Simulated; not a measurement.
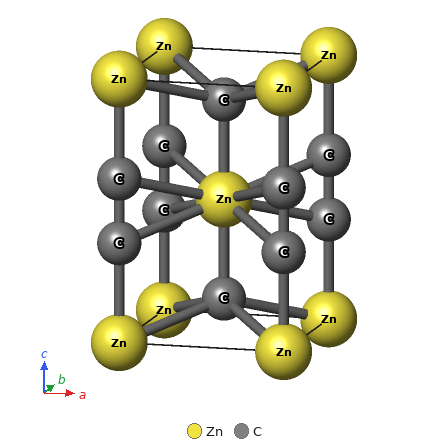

System: ZnC₂, space group I4/mmm (No. 139) (cell built by us, not taken from a database). The picture shows the conventional cell.

Starting cell:
```yaml
crystal:
  lattice:
    - [-1.60791, 1.60791, 2.53657]
    - [1.60791, -1.60791, 2.53657]
    - [1.60791, 1.60791, -2.53657]
  atoms:
    - { symbol: Zn, position: [0.00000, 0.00000, 0.00000] }
    - { symbol: C, position: [0.62250, 0.62250, 0.00000] }
    - { symbol: C, position: [0.37750, 0.37750, 0.00000] }
```

How it was computed, with an electronic-structure code: harmonic phonon frequencies at the zone centre with atoms at rest in the given cell, without the long-range term of polar modes, the three translations left out, imaginary frequencies are negative; plane waves with PAW datasets, Γ-centred k mesh. Level: PBEsol, no spin polarisation.

| setting | value |
| --- | --- |
| wave cutoff | 420 eV |
| k mesh | 8×8×8 |
| occupations | fixed |
| pressure | 42 GPa |
| phonon method | linear response |

What does the calculation give for the zone-centre optical phonon frequencies (the three acoustic modes are left out)?

Two modes are imaginary, the softest at 154.8i cm⁻¹, so the structure is dynamically unstable. The highest mode lies at 1998.2 cm⁻¹ (without the field of polar modes). The optical modes lie at 154.8i (×2), 408.1 (×2), 585.4, 1998.2 cm⁻¹.

```csv
frequency (cm⁻¹)
-154.8
-154.8
408.1
408.1
585.4
1998.2
```

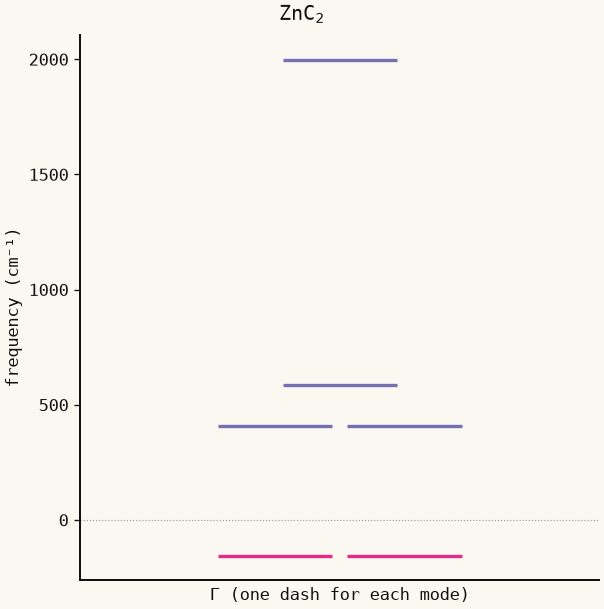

Imaginary frequencies are drawn as negative.

Keep in mind: a crossing between the sampled k points may be missed; coarse k mesh; gap may have closed between mesh points.

The PBEsol phonon run behind this needed 45 s of wall time on one thread (processor not recorded). The program was a development build.
